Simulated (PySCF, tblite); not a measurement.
# BrH9O3Si4: geometry, infrared bands and NMR shifts

What infrared bands and NMR shifts should BrH9O3Si4 (`[SiH3]O[SiH](O[SiH3])O[SiH2]Br`) show?

Computed with tblite 0.8.0 and PySCF 2.14.0, with density-fitted response routines of our own, on a single molecule in the gas phase. Atoms count from 0, in the outputs and in this text.

## (1) The molecule as given

17 atoms, charge 0, multiplicity 1; geometry from: force field or distance geometry start.

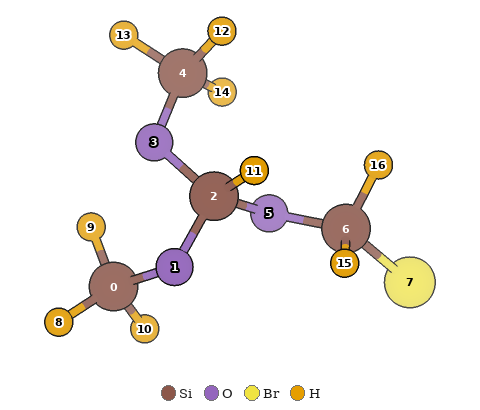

As it starts; silicon brown, oxygen purple, bromine yellow, hydrogen amber, atoms numbered; sticks join atoms by distance.

## (2) Optimising the geometry with GFN2-xTB

What the job is given:

```
{"job": {"kind": "relax", "xc": "GFN2-xTB", "basis": "xTB"}, "charge": 0, "multiplicity": 1}
Si     2.578100    -1.114300    -0.246300
O      1.179700    -1.109100    -1.285800
Si     0.017800     0.016800    -0.712800
O      0.880000     1.429600    -0.308600
Si    -0.032700     2.591100     0.537200
O     -0.835400    -0.666900     0.620000
Si    -2.278900    -1.435300     0.120400
Br    -3.052200    -2.885100     1.663900
H      3.802300    -1.461800    -0.994200
H      2.702300     0.175200     0.467600
H      2.322400    -2.135300     0.767500
H     -1.016600     0.270700    -1.751300
H     -1.126200     3.166800    -0.240100
H      0.905300     3.692100     0.865700
H     -0.581600     1.971900     1.729300
H     -2.148600    -2.091500    -1.179800
H     -3.322700    -0.402800    -0.062700
```

On the command line:

```sh
OMP_NUM_THREADS=1 python probes_run.py task.json out
```

One launch serves the whole session: the jobs run in the order shown.

Log:

```text
step      E/eV     max force
  0    -765.49839    2.994
  1    -765.90353    2.154
  2    -766.33431    2.295
  3    -766.43759    0.835
  4    -766.52294    0.806
  5    -766.60061    1.060
  6    -766.71248    1.056
  7    -766.79636    0.599
  8    -766.84120    0.454
  9    -766.87148    0.394
 10    -766.90355    0.467
 11    -766.94409    0.524
 12    -766.99097    0.572
 13    -767.04167    0.452
 14    -767.07840    0.348
 15    -767.09369    0.290
 16    -767.10632    0.328
 17    -767.12482    0.346
 18    -767.14542    0.368
 19    -767.16352    0.291
 20    -767.17541    0.275
 21    -767.18445    0.276
 22    -767.19342    0.252
 23    -767.20432    0.299
 24    -767.21587    0.275
 25    -767.22545    0.169
 26    -767.23252    0.172
 27    -767.23870    0.222
 28    -767.24383    0.145
 29    -767.24740    0.170
 30    -767.25024    0.163
 31    -767.25341    0.168
 32    -767.25690    0.125
 33    -767.25845    0.071
 34    -767.25998    0.108
 35    -767.26121    0.110
 36    -767.26238    0.070
 37    -767.26330    0.063
 38    -767.26406    0.062
 39    -767.26481    0.077
 40    -767.26574    0.090
 41    -767.26673    0.072
 42    -767.26742    0.049
 43    -767.26778    0.045
 44    -767.26805    0.040
 45    -767.26831    0.040
 46    -767.26857    0.043
 47    -767.26882    0.036
 48    -767.26906    0.035
 49    -767.26934    0.035
 50    -767.26954    0.040
 51    -767.26990    0.053
 52    -767.27039    0.067
 53    -767.27127    0.084
 54    -767.27270    0.103
 55    -767.27475    0.123
 56    -767.27503    0.245
 57    -767.27805    0.254
 58    -767.28322    0.135
 59    -767.28690    0.164
 60    -767.29036    0.111
 61    -767.29452    0.124
 62    -767.30046    0.182
 63    -767.30335    0.135
 64    -767.30647    0.130
 65    -767.30827    0.091
 66    -767.31085    0.124
 67    -767.31252    0.091
 68    -767.31426    0.123
 69    -767.31558    0.087
 70    -767.31660    0.075
 71    -767.31751    0.064
 72    -767.31858    0.085
 73    -767.31944    0.063
 74    -767.32013    0.054
 75    -767.32069    0.057
 76    -767.32117    0.042
 77    -767.32154    0.046
 78    -767.32187    0.052
 79    -767.32233    0.060
 80    -767.32314    0.073
 81    -767.32454    0.101
 82    -767.32653    0.129
 83    -767.32870    0.135
 84    -767.33062    0.113
 85    -767.33245    0.123
 86    -767.33481    0.145
 87    -767.33858    0.215
 88    -767.34291    0.265
 89    -767.35053    0.261
 90    -767.35691    0.187
 91    -767.36060    0.112
 92    -767.36341    0.132
 93    -767.36659    0.136
 94    -767.36884    0.105
 95    -767.37126    0.079
 96    -767.37256    0.108
 97    -767.37378    0.079
 98    -767.37517    0.078
 99    -767.37619    0.058
100    -767.37653    0.046
101    -767.37687    0.035
102    -767.37734    0.044
103    -767.37802    0.078
104    -767.37896    0.084
105    -767.37981    0.074
106    -767.38045    0.065
107    -767.38096    0.047
108    -767.38148    0.062
109    -767.38207    0.069
110    -767.38268    0.065
111    -767.38329    0.077
112    -767.38383    0.058
113    -767.38443    0.067
114    -767.38500    0.068
115    -767.38564    0.049
116    -767.38612    0.051
117    -767.38651    0.048
118    -767.38688    0.049
119    -767.38727    0.052
120    -767.38759    0.048
121    -767.38780    0.033
122    -767.38792    0.019
123    -767.38801    0.022
124    -767.38809    0.020
125    -767.38818    0.021
126    -767.38828    0.022
127    -767.38844    0.030
128    -767.38869    0.046
129    -767.38903    0.053
130    -767.38934    0.037
131    -767.38956    0.030
132    -767.38972    0.032
133    -767.38991    0.036
134    -767.39023    0.054
135    -767.39071    0.056
136    -767.39124    0.046
137    -767.39166    0.035
138    -767.39198    0.036
139    -767.39226    0.039
140    -767.39262    0.042
141    -767.39319    0.050
142    -767.39401    0.069
143    -767.39488    0.087
144    -767.39537    0.088
145    -767.39625    0.052
146    -767.39654    0.028
147    -767.39668    0.022
148    -767.39677    0.017
149    -767.39684    0.016
150    -767.39691    0.020
151    -767.39701    0.024
152    -767.39719    0.037
153    -767.39746    0.052
154    -767.39784    0.055
155    -767.39826    0.046
156    -767.39862    0.042
157    -767.39890    0.038
158    -767.39921    0.048
159    -767.39972    0.058
160    -767.40054    0.081
161    -767.40161    0.087
162    -767.40264    0.067
163    -767.40333    0.067
164    -767.40361    0.053
165    -767.40388    0.031
166    -767.40413    0.033
167    -767.40439    0.036
168    -767.40462    0.045
169    -767.40487    0.042
170    -767.40515    0.036
171    -767.40537    0.035
172    -767.40550    0.027
173    -767.40556    0.016
174    -767.40560    0.012
175    -767.40561    0.010
```

Step by step: (not every step is listed)

```tsv
step	energy from step 0 (eV)	largest force (eV/Å)
0	0.0000	2.9937
1	-0.4051	2.1545
2	-0.8359	2.2947
3	-0.9392	0.8350
4	-1.0245	0.8061
5	-1.1022	1.0604
6	-1.2141	1.0564
7	-1.2980	0.5993
8	-1.3428	0.4536
24	-1.7175	0.2751
40	-1.7674	0.0901
56	-1.7766	0.2446
72	-1.8202	0.0847
88	-1.8445	0.2646
104	-1.8806	0.0841
120	-1.8892	0.0478
136	-1.8929	0.0464
152	-1.8988	0.0365
168	-1.9062	0.0453
170	-1.9068	0.0364
171	-1.9070	0.0350
172	-1.9071	0.0271
173	-1.9072	0.0161
174	-1.9072	0.0117
175	-1.9072	0.0096
```

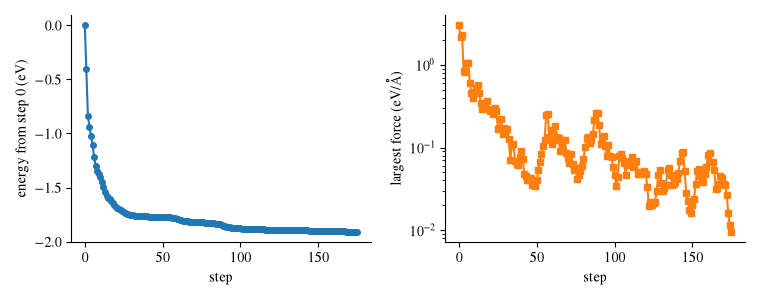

Energy and force, step by step.

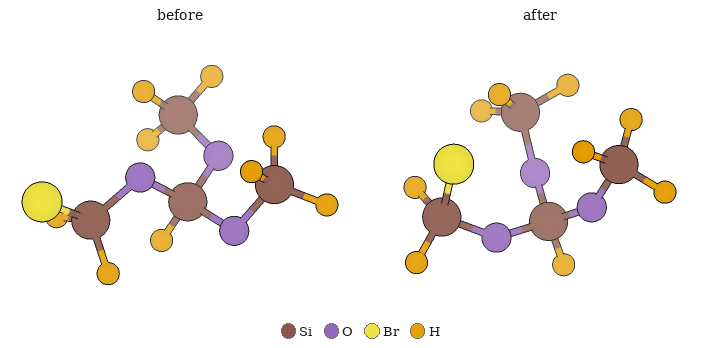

Before and after, at one scale.

Close pairs (by a distance rule), those that changed most:

```tsv
bond	before (Å)	after (Å)	change (Å)
O1–Si2	1.716	1.601	-0.115
Si0–O1	1.742	1.633	-0.109
O5–Si6	1.710	1.603	-0.107
Si2–O5	1.724	1.624	-0.100
Si2–O3	1.704	1.609	-0.095
O3–Si4	1.702	1.626	-0.076
Si6–Br7	2.254	2.192	-0.063
Si2–H11	1.488	1.438	-0.049
```

The end geometry stands in the next job.

## (3) Infrared spectrum with GFN2-xTB

What the job is given:

```
{"job": {"kind": "ir", "xc": "GFN2-xTB", "basis": "xTB"}, "charge": 0, "multiplicity": 1}
Si     2.493020    -0.964526     0.172212
O      1.391072    -0.670636    -0.996806
Si     0.036470     0.046501    -1.459542
O     -0.190075     1.440539    -0.689225
Si    -0.213837     2.210860     0.742535
O     -1.207877    -0.930739    -1.094324
Si    -2.354617    -1.222035    -0.012273
Br    -1.441113    -2.046355     1.801279
H      3.556897    -1.609608    -0.593979
H      2.908563     0.325612     0.728006
H      1.882376    -1.821064     1.184714
H      0.012372     0.259421    -2.881651
H     -1.364337     3.104111     0.602903
H      1.063808     2.909668     0.848225
H     -0.394795     1.262443     1.843294
H     -3.151785    -2.274557    -0.611638
H     -3.033140    -0.007605     0.406360
```

Log:

```text
mode    cm-1     km/mol
  1      20.8      0.80
  2      26.1      4.45
  3      38.8      0.93
  4      39.8      1.72
  5      48.2      0.42
  6      72.4      0.42
  7      77.8      0.56
  8      95.2      3.47
  9     115.7      7.75
 10     169.3     27.24
 11     249.0     11.94
 12     267.1     16.37
 13     354.9    107.08
 14     445.0     21.47
 15     517.6     64.49
 16     534.8     64.49
 17     579.0     53.36
 18     605.6     39.14
 19     606.5     14.26
 20     607.6     53.75
 21     628.6     54.86
 22     635.9     31.27
 23     643.1     35.56
 24     709.7    230.62
 25     720.2    146.91
 26     746.6     72.82
 27     756.3    300.37
 28     762.9    493.39
 29     775.2    344.86
 30     784.2    115.69
 31     785.7    201.53
 32     808.6    230.22
 33     833.5    485.52
 34    1069.5    568.53
 35    1090.1    616.82
 36    1124.2    409.12
 37    2235.2    265.67
 38    2243.0    339.38
 39    2260.5    234.48
 40    2275.8    351.33
 41    2284.8    198.40
 42    2286.7    202.07
 43    2338.5    273.10
 44    2371.6    191.35
 45    2496.1    267.77
```

Which atoms move in the most intense modes:

```tsv
cm⁻¹	km/mol	atoms
763	493.4	H16 29 %, H15 23 %, H10 15 %
775	344.9	H9 44 %, H10 21 %
834	485.5	H12 18 %, H14 16 %, H13 16 %, H8 12 %
1070	568.5	O5 39 %, O3 32 %, Si2 13 %
1090	616.8	O1 42 %, O3 24 %, Si2 20 %
1124	409.1	O5 32 %, O1 30 %, O3 21 %
2243	339.4	H14 83 %, H12 10 %
2276	351.3	H8 88 %
```

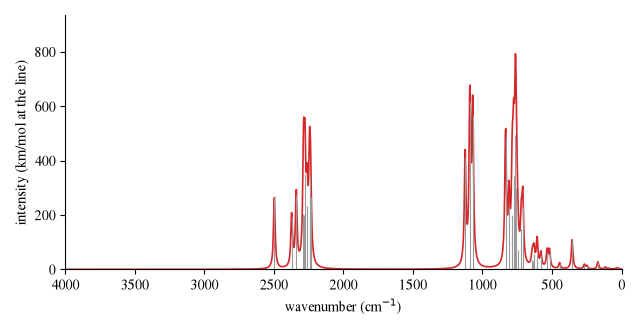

The infrared spectrum from these modes, unscaled. Lines are broadened to a width of 14 cm⁻¹ (Lorentzian).

## (4) Nuclear shieldings: PBE0/pcSseg-1

Settings changed since step 3:

```diff
@@ -1,2 +1,2 @@
-{"job": {"kind": "ir", "xc": "GFN2-xTB", "basis": "xTB"}, "charge": 0, "multiplicity": 1}
+{"job": {"kind": "nmr", "xc": "PBE0", "basis": "pcSseg-1"}, "charge": 0, "multiplicity": 1}
 Si     2.493020    -0.964526     0.172212
```

Level: GIAO PBE0/pcSseg-1 NMR shielding, non-relativistic, gas phase.

Log:

```text
coarse grid: 70768 points
cycle   1  E = -3961.8638024383  dE = -1.570e-01  |g| = 1.397e+00  |ddm| = 4.016e+00
cycle   2  E = -3961.4780702978  dE =  3.857e-01  |g| = 1.908e+00  |ddm| = 2.171e+00
cycle   3  E = -3962.1186876500  dE = -6.406e-01  |g| = 2.177e-01  |ddm| = 1.606e+00
cycle   4  E = -3962.1267863200  dE = -8.099e-03  |g| = 4.471e-02  |ddm| = 1.985e-01
cycle   5  E = -3962.1270271893  dE = -2.409e-04  |g| = 2.421e-02  |ddm| = 5.183e-02
cycle   6  E = -3962.1271317743  dE = -1.046e-04  |g| = 4.276e-03  |ddm| = 1.819e-02
cycle   7  E = -3962.1271346036  dE = -2.829e-06  |g| = 1.329e-03  |ddm| = 4.245e-03
final grid: 142752 points
cycle   8  E = -3962.1272279023  dE =  1.467e-08  |g| = 1.525e-03  |ddm| = 3.361e-03
cycle   9  E = -3962.1272276365  dE =  2.658e-07  |g| = 1.947e-03  |ddm| = 3.202e-03
cycle  10  E = -3962.1272284567  dE = -8.202e-07  |g| = 2.316e-04  |ddm| = 1.709e-03
cycle  11  E = -3962.1272284676  dE = -1.085e-08  |g| = 2.620e-05  |ddm| = 1.896e-04
cycle  12  E = -3962.1272284677  dE = -1.355e-10  |g| = 5.316e-06  |ddm| = 3.163e-05
converged SCF energy = -3962.1272284677

GIAO shielding tensors (ppm)
atom      isotropic    diamagn.    paramagn.     s11        s22        s33       span
  0 Si     390.871     880.762    -489.891    355.767    362.990    453.854     98.087
  1 O      282.626     402.149    -119.523    248.334    290.995    308.549     60.216
  2 Si     426.399     883.176    -456.777    412.208    428.683    438.304     26.096
  3 O      285.010     402.515    -117.506    248.803    295.252    310.973     62.170
  4 Si     390.646     881.373    -490.726    353.660    362.049    456.230    102.570
  5 O      232.297     402.468    -170.171    196.558    229.822    270.511     73.953
  6 Si     374.612     879.702    -505.091    343.041    372.029    408.765     65.724
  7 Br    2551.877    3128.850    -576.973   2146.043   2692.505   2817.084    671.041
  8 H       26.504      28.698      -2.194     22.626     24.414     32.472      9.846
  9 H       26.393      31.236      -4.844     22.827     25.422     30.930      8.104
 10 H       26.237      31.510      -5.273     21.454     27.756     29.500      8.046
 11 H       27.620      29.524      -1.903     23.815     24.134     34.912     11.097
 12 H       26.503      29.731      -3.228     23.144     24.297     32.070      8.926
 13 H       26.442      30.418      -3.976     23.020     24.483     31.824      8.804
 14 H       26.230      33.003      -6.772     21.895     27.671     29.124      7.229
 15 H       26.050      27.348      -1.298     20.950     24.299     32.902     11.951
 16 H       25.828      30.048      -4.221     21.960     24.128     31.396      9.435
```

Run time: 95 s. Hardware: 1 thread of Arm Neoverse N1, shared host; peak memory 1.1 GiB.

Shifts follow as δ = σ(reference) − σ, with reference shieldings (ppm) from runs at the same level and on the same kind of geometry: ¹H TMS 31.72, ²⁹Si TMS 349.2, ¹⁷O H2O 336.1, ⁷⁹Br HBr 2622. The references are single molecules in the gas phase, so shifts against H2O, NH3, PH3, H3PO4 or CFCl3 are not on the usual liquid scales and can be off by tens of ppm. Atoms listed in one row are averaged.

```tsv
atoms	environment	σ (ppm)	δ (ppm)
H15, H16	hydrogen on a silicon bonded to Br, O	25.94	5.78
H8, H9, H10, H12, H13, H14	hydrogen on a silicon bonded to O	26.38	5.33
H11	hydrogen on a silicon bonded to 3 O	27.62	4.10
Si6	silicon bonded to Br, O, 2 H	374.6	-25.5
Si0, Si4	silicon bonded to O, 3 H	390.8	-41.6
Si2	silicon bonded to 3 O, H	426.4	-77.2
O5	oxygen bonded to 2 Si	232.3	103.8
O1, O3	oxygen bonded to 2 Si	283.8	52.3
Br7	bromine bonded to Si	2552	70
```

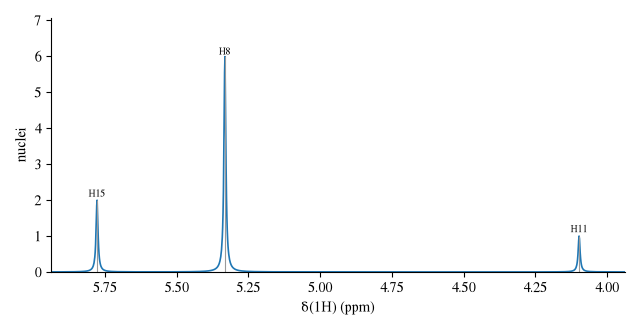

¹H lines at the computed shifts, without couplings. Lines are broadened to a width of 0.01 ppm (Lorentzian).

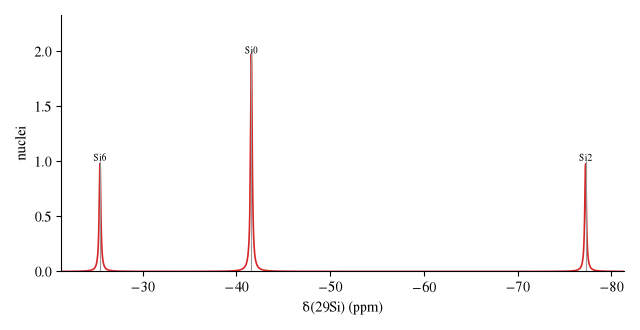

²⁹Si lines at the computed shifts, without couplings. Lines are broadened to a width of 0.21 ppm (Lorentzian).

Charges from the same density, by scheme (e):

```tsv
atoms	Mulliken	IAO	Hirshfeld	ESP fit
Si0, Si4	0.70	0.88	0.39	0.56
O1, O3	-0.73	-0.89	-0.30	-0.51
Si2	1.27	1.48	0.52	0.94
O5	-0.71	-0.88	-0.30	-0.40
Si6	0.87	0.97	0.39	0.32
Br7	-0.37	-0.28	-0.10	-0.16
```

Hirshfeld charges:

Si0 0.40; O1 -0.30; Si2 0.52; O3 -0.31; Si4 0.39; O5 -0.30; Si6 0.39; Br7 -0.10; H8 -0.08; H9 -0.08; H10 -0.08; H11 -0.07; H12 -0.08; H13 -0.08; H14 -0.08; H15 -0.07; H16 -0.07

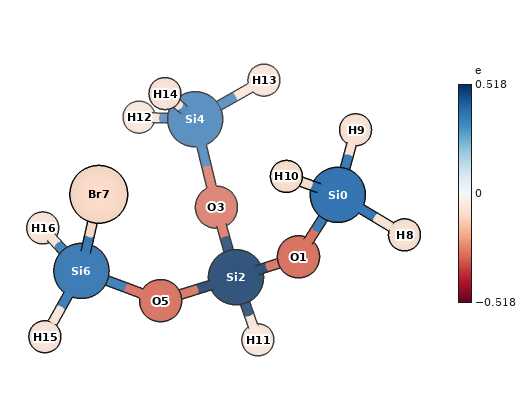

Hirshfeld charges, as colours on the atoms.

Mayer bond orders: Si0–O1 0.89, O1–Si2 1.00, Si2–O3 0.94, O3–Si4 0.89, Si2–O5 0.91, O5–Si6 0.99, Si6–Br7 0.93.

## (5) Outcome

| quantity | value |
| --- | --- |
| strongest single infrared mode (GFN2-xTB) | 1090 cm⁻¹, 617 km/mol |
| zero-point energy (GFN2-xTB) | 56.0 kcal/mol |
| ¹H shifts against TMS (PBE0/pcSseg-1, means over atoms taken as alike) | 5.78, 5.33, 4.10 ppm |
| ²⁹Si shifts against TMS (PBE0/pcSseg-1, means over atoms taken as alike) | -25.5, -41.6, -77.2 ppm |
| ¹⁷O shifts against H2O (PBE0/pcSseg-1, means over atoms taken as alike) | 103.8, 52.3 ppm |
| ⁷⁹Br shifts against HBr (PBE0/pcSseg-1) | 70 ppm |

In words: The optimisation took 175 steps and gained 1.907 eV; among the close pairs (by a distance rule), O1–Si2 changed most, from 1.716 to 1.601 Å. All 45 modes are real, so the xTB geometry is a minimum. The strongest single mode, at 1090 cm⁻¹, has its largest shares on O1, O3 and Si2 (the list is cut at 3 atoms). Unscaled tight-binding wavenumbers are off by several per cent, some by more. Its intensities can rank the bands wrongly. At PBE0/pcSseg-1: The widest tensor belongs to Br7: span 671 ppm, with a paramagnetic part of -577 ppm. Spin-orbit coupling is left out, which matters for shieldings and couplings at and beside the heavy atoms.
